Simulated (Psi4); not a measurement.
**SiH4O2 (SMILES O[SiH2]O): wB97M-V/def2-SVPD**

What is the energy change on altering one bond length of SiH4O2 at wB97M-V/def2-SVPD? 

The calculation is run with Psi4 1.11.

2 further runs of the same task are left out: 2 set aside as unsound or not needed.

**1. The molecule**

SiH4O2: 7 atoms, total charge 0, spin state singlet. SMILES: `O[SiH2]O`. The shape is that of a PBE0-D4/def2-TZVP optimisation. This is one conformer, not always the lowest.

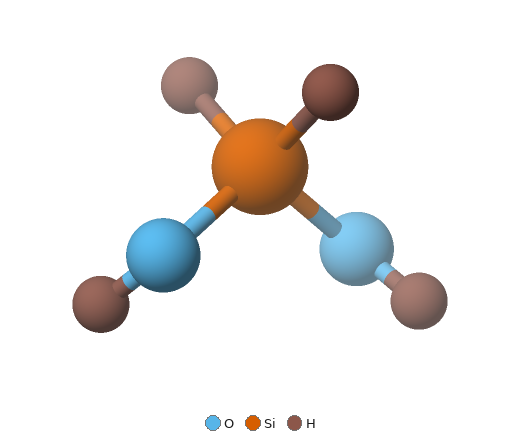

Viewed from a chosen angle; oxygen blue, silicon orange, hydrogen brown.

**2. A single-point energy at wB97M-V/def2-SVPD**

Input file job.dat:

```
memory 2200 MB

molecule geom {
  0 1
  O     -1.385150    -0.243860    -0.354380
  Si     0.051410     0.422210     0.079240
  O      1.274030    -0.668570     0.183160
  H     -1.456660    -0.615580    -1.234790
  H      0.526670     1.393040    -0.933360
  H     -0.229300     1.048860     1.391580
  H      1.219010    -1.336090     0.868560
  units angstrom
  symmetry c1
}

set basis def2-SVPD
set reference rks
set puream true
set e_convergence 1e-09
set d_convergence 1e-08
set scf_type pk
set dft_radial_points 99
set dft_spherical_points 590

result, w = energy("wb97m-v", return_wfn=True)
```

Run with:

```console
$ psi4 job.dat job.out -n 1
```

job.out:

```text
[...]
  Running in c1 symmetry.
[...]
  Nuclear repulsion =  120.473951977127712
[...]
  Multiplicity = 1
[...]
  Nalpha       = 17
  Nbeta        = 17
[...]
    Number of basis functions: 102
[...]
   @RKS iter   1:  -441.93994212023006   -4.22356e-01   7.48611e-03 ADIIS/DIIS
[...]
   @RKS iter  10:  -442.16450815075672   -1.54046e-11   8.38595e-09 DIIS
[...]
    Orbital Energies [Eh]
    ---------------------
    Doubly Occupied:
       1A    -66.447548     2A    -19.357624     3A    -19.357620
       4A     -5.484132     5A     -3.803663     6A     -3.802295
       7A     -3.800877     8A     -1.140030     9A     -1.119557
      10A     -0.700605    11A     -0.644533    12A     -0.537963
      13A     -0.513839    14A     -0.511933    15A     -0.446191
      16A     -0.439520    17A     -0.413164
[...]
  @RKS Final Energy:  -442.16450815075672
   => Energetics <=
    Nuclear Repulsion Energy =            120.4739519771277116
    One-Electron Energy =                -849.8995260184743756
    Two-Electron Energy =                 316.4818055107817258
    DFT Exchange-Correlation Energy =     -29.3604775222970282
    Empirical Dispersion Energy =           0.0000000000000000
    VV10 Nonlocal Energy =                  0.1397379021051759
    Total Energy =                       -442.1645081507567170
[...]
 Multipole Moments:
 ------------------------------------------------------------------------------------
     Multipole            Electronic (a.u.)      Nuclear  (a.u.)        Total (a.u.)
 ------------------------------------------------------------------------------------
 L = 1.  Multiply by 2.5417464519 to convert [e a0] to [Debye]
 Dipole X            :         -0.1159645            0.0730497           -0.0429149
 Dipole Y            :         -0.9519886            0.5995835           -0.3524051
 Dipole Z            :         -0.1785830            0.1124927           -0.0660903
 Magnitude           :                                                    0.3611080
[...]
```

It took 3.2 min on 1 thread of Intel Xeon Platinum 8259CL at 2.50GHz (Skylake/Cascade Lake), shared host; peak memory 1.2 GiB.

**3. The distorted shape, same level**

Input file job.in:

```
memory 2.2 GB

molecule mol {
  O     -5.87524167    -1.97127537    -1.65300202
  Si     0.09715082     0.79786127     0.14974190
  O      2.40756777    -1.26341420     0.34612224
  H     -6.01037598    -2.67372436    -3.31673580
  H      0.99526206     2.63246408    -1.76379478
  H     -0.43331420     1.98205814     2.62970508
  H      2.30359504    -2.52484418     1.64134052
  units au
  symmetry c1
  no_reorient
  no_com
}

set basis def2-SVPD
set puream true
set e_convergence 1e-09
set d_convergence 1e-08
set scf_type pk
set dft_radial_points 99
set dft_spherical_points 590

energy('wb97m-v')
```

Run with:

```console
$ psi4 -i job.in -o job.out -n 1
```

job.out:

```text
[...]
  Running in c1 symmetry.
[...]
  Nuclear repulsion =   91.885847331423506
[...]
  Multiplicity = 1
[...]
  Nalpha       = 17
  Nbeta        = 17
[...]
    Number of basis functions: 102
[...]
   @RKS iter   1:  -441.50168343634056   -6.14020e-01   9.27750e-03 DIIS/ADIIS
[...]
   @RKS iter  17:  -441.93466598832259   -2.33058e-12   5.08900e-09 DIIS
[...]
    Orbital Energies [Eh]
    ---------------------
    Doubly Occupied:
       1A    -66.539282     2A    -19.432532     3A    -19.271940
       4A     -5.575117     5A     -3.895784     6A     -3.892656
       7A     -3.890279     8A     -1.198591     9A     -0.970870
      10A     -0.752051    11A     -0.636373    12A     -0.561741
      13A     -0.539187    14A     -0.494333    15A     -0.455695
      16A     -0.320590    17A     -0.302719
[...]
  @RKS Final Energy:  -441.93466598832259
   => Energetics <=
    Nuclear Repulsion Energy =             91.8858473314235056
    One-Electron Energy =                -791.9509508977057521
    Two-Electron Energy =                 287.1703507486432159
    DFT Exchange-Correlation Energy =     -29.1821937087596410
    Empirical Dispersion Energy =           0.0000000000000000
    VV10 Nonlocal Energy =                  0.1422805380760815
    Total Energy =                       -441.9346659883225925
[...]
 Multipole Moments:
 ------------------------------------------------------------------------------------
     Multipole            Electronic (a.u.)      Nuclear  (a.u.)        Total (a.u.)
 ------------------------------------------------------------------------------------
 L = 1.  Multiply by 2.5417464519 to convert [e a0] to [Debye]
 Dipole X            :         32.0437197          -29.5261128            2.5176069
 Dipole Y            :         16.0865990          -15.2915051            0.7950939
 Dipole Z            :         10.0357013           -9.1681366            0.8675647
 Magnitude           :                                                    2.7790623
[...]
```

Wall time 5.3 min (1 thread of Intel Xeon Platinum 8259CL at 2.50GHz (Skylake/Cascade Lake), shared host); peak memory 1.1 GiB.

**4. What came out**

Level: wB97M-V/def2-SVPD.

| quantity | value |
| --- | --- |
| first shape: total energy | -442.16451 Eh |
| first shape: dipole moment | 0.92 D |
| first shape: HOMO energy | -11.24 eV |
| first shape: LUMO energy | 1.11 eV |
| first shape: HOMO–LUMO gap | 12.36 eV |
| distorted shape: total energy | -441.93467 Eh |
| distorted shape: dipole moment | 7.06 D |
| distorted shape: HOMO energy | -8.24 eV |
| distorted shape: LUMO energy | -2.67 eV |
| distorted shape: HOMO–LUMO gap | 5.57 eV |
| energy change with the O1–Si2 bond stretched from 1.642 to 3.612 Å | 6.254 eV |

In words: With the O1–Si2 bond stretched from 1.642 to 3.612 Å the energy rises by 6.25 eV (144 kcal/mol). The first shape isn't relaxed at this level, so the change isn't measured from a minimum. A restricted reference can't describe the breaking bond well at this length.
